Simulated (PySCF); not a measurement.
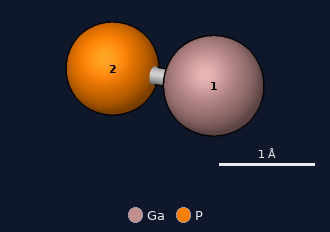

Figure 1. The structure (ball-and-stick view, seen at a tilt; atoms are numbered from 1 in the order of the input). Sticks mark near contacts.

## Single-point calculation, with input and output: GaP

System: GaP, multiplicity 3.
Method: UHF/lanl2dz, mp2 (PySCF 2.14.0).

Some settings of this run were made unusual or wrong on purpose.

### The input
```python
from pyscf import gto, scf, mp

mol = gto.M(
    atom='Ga 0 0 0; P 0 0 2.27',
    basis='lanl2dz',
    ecp={'Ga': 'lanl2dz', 'P': 'lanl2dz'},
    charge=0,
    spin=2,
    unit='bohr',
    verbose=4,
)
mf = scf.UHF(mol)
mf.kernel()
mp.MP2(mf).kernel()
mf.dip_moment()
print('orbital energies (hartree):', [e[max(0, n-3):n+3].round(4) for e, n in zip(mf.mo_energy, mol.nelec)])
```

Launch command:
```bash
OMP_NUM_THREADS=1 python input.py
```

### Log
```
PySCF version 2.14.0

[INPUT] verbose = 4
[INPUT] num. atoms = 2
[INPUT] num. electrons = 8
[INPUT] charge = 0
[INPUT] spin (= nelec alpha-beta = 2S) = 2
[INPUT] symmetry False subgroup None
[INPUT] Mole.unit = bohr
[INPUT] Symbol           X                Y                Z      unit          X                Y                Z       unit  Magmom
[INPUT]  1 Ga     0.000000000000   0.000000000000   0.000000000000 AA    0.000000000000   0.000000000000   0.000000000000 Bohr   0.0
[INPUT]  2 P      0.000000000000   0.000000000000   1.201232268788 AA    0.000000000000   0.000000000000   2.270000000000 Bohr   0.0

nuclear repulsion = 6.6079295154185
number of shells = 8
number of NR pGTOs = 24
number of NR cGTOs = 16
basis = lanl2dz
ecp = {'Ga': 'lanl2dz', 'P': 'lanl2dz'}

******** <class 'pyscf.scf.uhf.UHF'> ********
method = UHF
initial guess = minao
damping factor = 0
level_shift factor = 0
DIIS = <class 'pyscf.scf.diis.CDIIS'>
diis_start_cycle = 1
diis_space = 8
diis_damp = 0
SCF conv_tol = 1e-09
SCF conv_tol_grad = None
SCF max_cycles = 50
direct_scf = True
direct_scf_tol = 1e-13
number electrons alpha = 5  beta = 3
Set gradient conv threshold to 3.16228e-05
init E= 5.25398912209994
  alpha nocc = 5  HOMO = 0.12450458317434  LUMO = 0.170831438543208

WARN: beta  nocc = 3  HOMO -0.0675202369034789 >= LUMO -0.0675202369034774

WARN: HOMO 0.12450458317434 >= LUMO -0.0675202369034774

cycle= 1 E= -6.88700669102824  delta_E= -12.1  |g|= 0.383  |ddm|= 2.99
  alpha nocc = 5  HOMO = -0.260563428467358  LUMO = 0.0901150045128652
  beta  nocc = 3  HOMO = -0.434409855552378  LUMO = -0.22200574571899
  HOMO = -0.260563428467  LUMO = -0.222005745719  gap/eV = 1.04921
cycle= 2 E= -7.01831932760569  delta_E= -0.131  |g|= 0.0846  |ddm|= 1.09
  alpha nocc = 5  HOMO = -0.249292712218053  LUMO = 0.124481773204725
  beta  nocc = 3  HOMO = -0.33751646941847  LUMO = -0.0960639414163127
  HOMO = -0.249292712218  LUMO = -0.0960639414163  gap/eV = 4.16957
cycle= 3 E= -7.02626349034516  delta_E= -0.00794  |g|= 0.022  |ddm|= 0.301
  alpha nocc = 5  HOMO = -0.252667350833038  LUMO = 0.128968159801928
  beta  nocc = 3  HOMO = -0.336738731371701  LUMO = -0.0935588248415286
  HOMO = -0.252667350833  LUMO = -0.0935588248415  gap/eV = 4.32956
cycle= 4 E= -7.02754239476383  delta_E= -0.00128  |g|= 0.00972  |ddm|= 0.137
  alpha nocc = 5  HOMO = -0.255420481617748  LUMO = 0.128800860980774
  beta  nocc = 3  HOMO = -0.335064548779894  LUMO = -0.0904151287564421
  HOMO = -0.255420481618  LUMO = -0.0904151287564  gap/eV = 4.49002
cycle= 5 E= -7.02786001486838  delta_E= -0.000318  |g|= 0.00308  |ddm|= 0.084
  alpha nocc = 5  HOMO = -0.255368927233555  LUMO = 0.129042087135036
  beta  nocc = 3  HOMO = -0.335694342129236  LUMO = -0.09000760234468
  HOMO = -0.255368927234  LUMO = -0.0900076023447  gap/eV = 4.49971
cycle= 6 E= -7.02790320456991  delta_E= -4.32e-05  |g|= 0.00143  |ddm|= 0.0232
  alpha nocc = 5  HOMO = -0.25571113847366  LUMO = 0.129097516344258
  beta  nocc = 3  HOMO = -0.336203337282786  LUMO = -0.0898190874194585
  HOMO = -0.255711138474  LUMO = -0.0898190874195  gap/eV = 4.51415
cycle= 7 E= -7.02791480193302  delta_E= -1.16e-05  |g|= 0.000433  |ddm|= 0.0123
  alpha nocc = 5  HOMO = -0.255610812433667  LUMO = 0.129099735072074
  beta  nocc = 3  HOMO = -0.3363439718035  LUMO = -0.0897927083884753
  HOMO = -0.255610812434  LUMO = -0.0897927083885  gap/eV = 4.51214
cycle= 8 E= -7.02791588759007  delta_E= -1.09e-06  |g|= 9.64e-05  |ddm|= 0.00587
  alpha nocc = 5  HOMO = -0.255644801186273  LUMO = 0.129101383745742
  beta  nocc = 3  HOMO = -0.336346733079715  LUMO = -0.0897845810372635
  HOMO = -0.255644801186  LUMO = -0.0897845810373  gap/eV = 4.51329
cycle= 9 E= -7.02791592413629  delta_E= -3.65e-08  |g|= 2.73e-05  |ddm|= 0.00136
  alpha nocc = 5  HOMO = -0.255642931623121  LUMO = 0.129098702583776
  beta  nocc = 3  HOMO = -0.3363469738935  LUMO = -0.0897891456084737
  HOMO = -0.255642931623  LUMO = -0.0897891456085  gap/eV = 4.51311
cycle= 10 E= -7.027915926598  delta_E= -2.46e-09  |g|= 6.08e-06  |ddm|= 0.000221
  alpha nocc = 5  HOMO = -0.255641952771975  LUMO = 0.129099762412436
  beta  nocc = 3  HOMO = -0.336343505613254  LUMO = -0.089786442977685
  HOMO = -0.255641952772  LUMO = -0.0897864429777  gap/eV = 4.51316
cycle= 11 E= -7.02791592673492  delta_E= -1.37e-10  |g|= 1.76e-06  |ddm|= 6.46e-05
  alpha nocc = 5  HOMO = -0.255641941681654  LUMO = 0.129099689763783
  beta  nocc = 3  HOMO = -0.336343558115564  LUMO = -0.0897864407383845
  HOMO = -0.255641941682  LUMO = -0.0897864407384  gap/eV = 4.51316
```

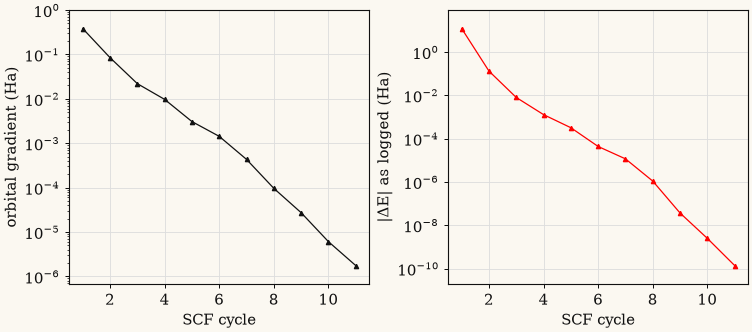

Figure 2. Convergence of the self-consistent field: orbital gradient and size of the energy change against the SCF cycle. The residual falls at every step.

```
Extra cycle  E= -7.02791592674224  delta_E= -7.32e-12  |g|= 9.73e-07  |ddm|= 1.72e-05
converged SCF energy = -7.02791592674224  <S^2> = 2.0023403  2S+1 = 3.0015598

******** <class 'pyscf.mp.ump2.UMP2'> ********
nocc = (np.int64(5), np.int64(3)), nmo = (16, 16)
E(UMP2) = -7.07061150054785  E_corr = -0.0426955738056093
E(SCS-UMP2) = -7.07220862536284  E_corr = -0.0442926986206021
E_corr(same-spin) = -0.00800998839937972
E_corr(oppo-spin) = -0.0346855854062296
Dipole moment(X, Y, Z, Debye): -0.00000, -0.00000, -0.61364
orbital energies (hartree): [array([-0.4555, -0.4454, -0.2556,  0.0884,  0.1052,  0.1664]), array([-0.8163, -0.4193, -0.3363, -0.0898,  0.0752,  0.1291])]
```

### Outcome

- outcome: converged
- SCF energy: −7.027916 hartree
- ⟨S²⟩: 2.002
- dipole moment: 0.61 D
- hardware: 1 CPU thread, shared host
- wall time: 1.3 s

Some settings of this run were drawn to be unusual or wrong. It converged; results that depend on the unusual settings are not reference values.

Hardware: one thread of Arm Neoverse N1. The machine was shared with other jobs.
